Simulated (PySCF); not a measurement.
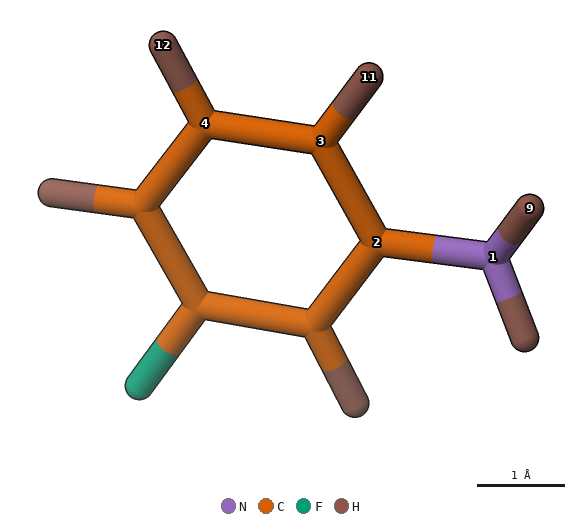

C6H6FN, before the relaxation. The picture is a stick view, seen at a tilt.

The start comes from GFN2-xTB.

Method: PBE0-D3(BJ)/def2-SVP geometry optimisation, gas phase in PySCF 2.14.0, density-fitted response routines.

```xyz
14

N     2.2925   -0.1892   -0.0756
C     0.9242   -0.0650   -0.0196
C     0.3113    1.1762   -0.2104
C    -1.0643    1.2867   -0.2241
C    -1.8696    0.1734   -0.0464
C    -1.2505   -1.0477    0.1452
F    -2.0145   -2.1487    0.3296
C     0.1208   -1.1912    0.1632
H     2.8331    0.6491    0.0578
H     2.6922   -1.0252    0.3172
H     0.9289    2.0513   -0.3501
H    -1.5205    2.2537   -0.3716
H    -2.9448    0.2409   -0.0534
H     0.5606   -2.1647    0.3159
```

Where does the relaxation end?

The largest move after the best rigid fit is that of H13, 0.034 Å. By element the largest moves are H 0.034 Å, C 0.019 Å, N 0.014 Å, F 0.012 Å. Some distances before and after: C6–F7 1.353 → 1.334 Å, C3–H11 1.080 → 1.093 Å, C2–C3 1.397 → 1.408 Å, C3–C4 1.380 → 1.390 Å. The energy falls by 0.83 kcal/mol in 4 geometry steps. The largest force component goes from 0.77 to 0.018 eV/Å. The run took of the order of 30 core-seconds on a shared host.

Step by step:

```json
{"step": "0", "E − E(0), kcal/mol": "0.00", "largest force component, eV/Å": "0.7747"}
{"step": "1", "E − E(0), kcal/mol": "-0.82", "largest force component, eV/Å": "0.1094"}
{"step": "2", "E − E(0), kcal/mol": "-0.83", "largest force component, eV/Å": "0.0491"}
{"step": "3", "E − E(0), kcal/mol": "-0.83", "largest force component, eV/Å": "0.0559"}
{"step": "4", "E − E(0), kcal/mol": "-0.83", "largest force component, eV/Å": "0.0183"}
```

The structure at the end:

```xyz
14

N     2.3058   -0.1935   -0.0755
C     0.9359   -0.0673   -0.0338
C     0.3163    1.1825   -0.2223
C    -1.0697    1.2890   -0.2237
C    -1.8846    0.1728   -0.0388
C    -1.2578   -1.0533    0.1470
F    -2.0036   -2.1440    0.3296
C     0.1213   -1.1961    0.1536
H     2.8477    0.6455    0.0780
H     2.7052   -1.0225    0.3422
H     0.9344    2.0709   -0.3723
H    -1.5290    2.2695   -0.3712
H    -2.9730    0.2352   -0.0353
H     0.5505   -2.1892    0.3006
```
